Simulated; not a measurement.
```yaml
atoms:
  - { symbol: C, position_ang: [4.1779, 0.1527, -0.0571] }
  - { symbol: C, position_ang: [3.9062, 1.4911, -0.0583] }
  - { symbol: C, position_ang: [2.4577, 1.6259, -0.0747] }
  - { symbol: N, position_ang: [1.8544, 2.8052, -0.0609] }
  - { symbol: C, position_ang: [0.5333, 2.9008, -0.0738] }
  - { symbol: C, position_ang: [-0.1558, 4.1820, -0.0563] }
  - { symbol: C, position_ang: [-1.4942, 3.9103, -0.0559] }
  - { symbol: C, position_ang: [-1.6290, 2.4618, -0.0736] }
  - { symbol: N, position_ang: [-2.8082, 1.8585, -0.0612] }
  - { symbol: C, position_ang: [-2.9038, 0.5374, -0.0762] }
  - { symbol: C, position_ang: [-4.1850, -0.1516, -0.0626] }
  - { symbol: C, position_ang: [-3.9132, -1.4900, -0.0635] }
  - { symbol: C, position_ang: [-2.4647, -1.6249, -0.0773] }
  - { symbol: N, position_ang: [-1.8615, -2.8042, -0.0624] }
  - { symbol: C, position_ang: [-0.5404, -2.8997, -0.0737] }
  - { symbol: C, position_ang: [0.1486, -4.1810, -0.0541] }
  - { symbol: C, position_ang: [1.4870, -3.9092, -0.0532] }
  - { symbol: C, position_ang: [1.6219, -2.4607, -0.0719] }
  - { symbol: N, position_ang: [2.8011, -1.8575, -0.0579] }
  - { symbol: C, position_ang: [2.8967, -0.5363, -0.0731] }
  - { symbol: N, position_ang: [1.8585, 0.3786, -0.1109] }
  - { symbol: N, position_ang: [0.3746, -1.8616, -0.1110] }
  - { symbol: N, position_ang: [-1.8656, -0.3775, -0.1125] }
  - { symbol: N, position_ang: [-0.3816, 1.8626, -0.1108] }
  - { symbol: H, position_ang: [5.1393, -0.3720, -0.0485] }
  - { symbol: H, position_ang: [4.5869, 2.3492, -0.0510] }
  - { symbol: H, position_ang: [0.3690, 5.1434, -0.0476] }
  - { symbol: H, position_ang: [-2.3523, 4.5909, -0.0469] }
  - { symbol: H, position_ang: [-5.1464, 0.3732, -0.0556] }
  - { symbol: H, position_ang: [-4.5939, -2.3482, -0.0576] }
  - { symbol: H, position_ang: [-0.3762, -5.1423, -0.0446] }
  - { symbol: H, position_ang: [2.3451, -4.5898, -0.0431] }
  - { symbol: Co, position_ang: [-0.0036, 0.0004, 0.0200] }
  - { symbol: Cl, position_ang: [-0.0042, -0.0007, 2.1958] }
```

Geometry: PBE-D4/def2-SVP.

These are results of RKS PBE0-D4/def2-TZVP, not measurements.

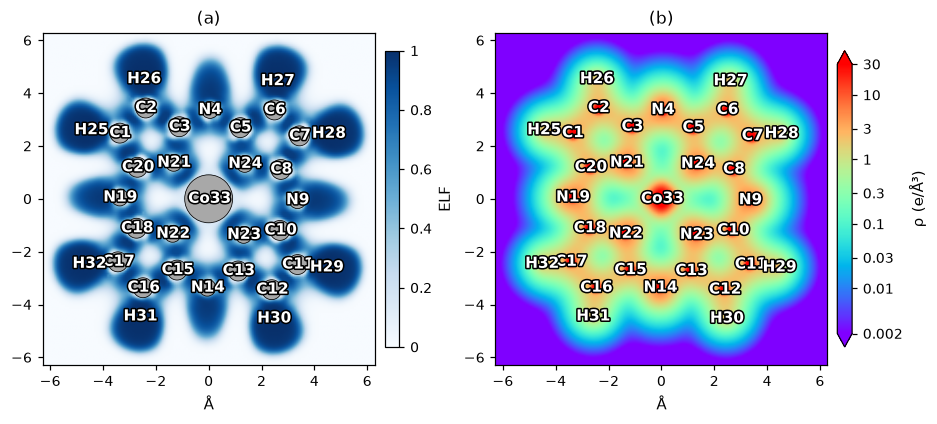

C16H8ClCoN8. (a) electron localisation function; (b) total electron density on the plane of atoms C3, N4 and C5. Grey discs cover the atomic cores in the ELF map.

### What do the fields say about this system?

The plane passes through C, N, H and Co nuclei. C–N (1.32 Å): the density is about 2.6 e/Å³ at the midpoint; the ELF peaks at about 0.90 between the atoms, as expected for localised, covalent bonding. C–C (1.37 Å): ρ is about 2.2 e/Å³ halfway; the ELF peaks at about 0.95 between the atoms (localised, covalent bonding). Co–N (1.90 Å): the density is about 0.76 e/Å³ at the midpoint; the ELF peaks at about 0.95 in the valence shell of N, 0.6 Å from its nucleus, and is about 0.30 at the midpoint. C–H (1.10 Å): ρ at the midpoint is about 2 e/Å³; the ELF climbs to about 1 towards the hydrogen, as it does in any bond to H; an ordinary covalent bond to hydrogen. C–N (1.38 Å): the density is about 2.3 e/Å³ at the midpoint; the ELF peaks at about 0.90 between the atoms, as expected for a covalent bond. The ELF also peaks beside N14, N9, N19 and N4, away from the bonds: lone-pair regions.

Cost: the PBE0-D4/def2-TZVP single point behind this (34 atoms in its input) needed 10 s on one NVIDIA H100 GPU, with 2 threads of AMD EPYC 7R13. Command: `dft run in.yaml --threads 2 --pin off --events-out ev --progress --plain --max-ram 32768MiB --backend cuda --devices 0, --max-vram 18GiB`. The host and GPU were shared, and the program was a development build.
